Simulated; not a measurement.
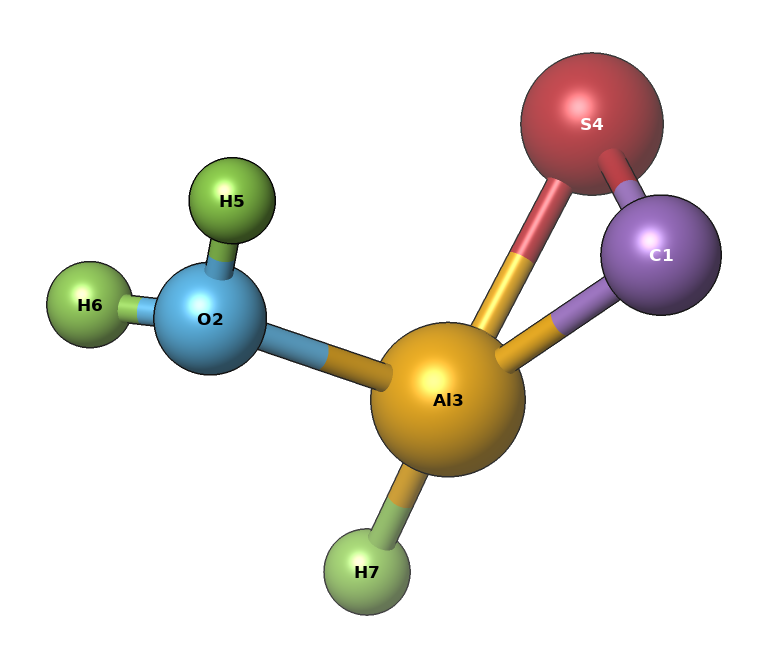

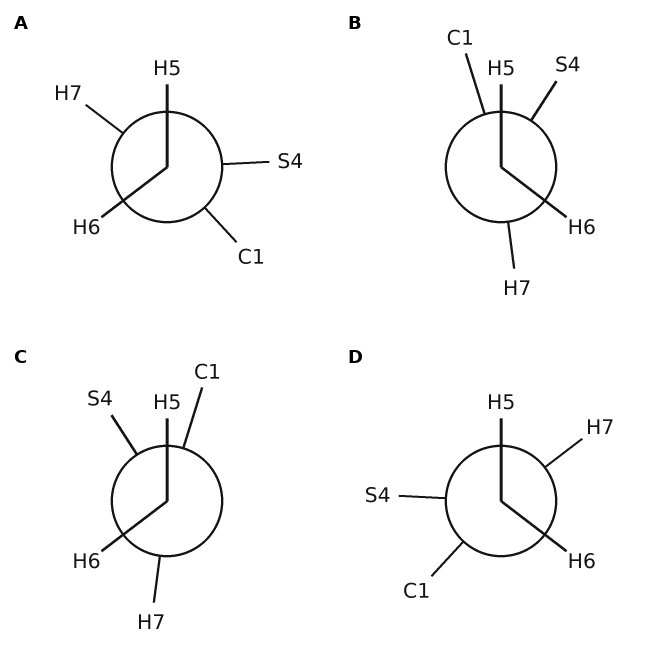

Distant atoms are faded towards the background colour. Bonds that would overlap in a projection are set slightly apart. The computed structure is the end point of a PBE0-D4/def2-TZVP optimisation. No frequency run is at hand to confirm it as a minimum.

Which Newman projection shows the view along O2–Al3, with O2 in front?

C. The torsion angle H5–O2–Al3–S4 is −33°, synclinal (gauche).

The PBE0-D4/def2-TZVP run behind this (7 atoms in its input) took 57 s (wall time) on 2 threads of Arm Neoverse V1. The host was shared, and the program was a development build.
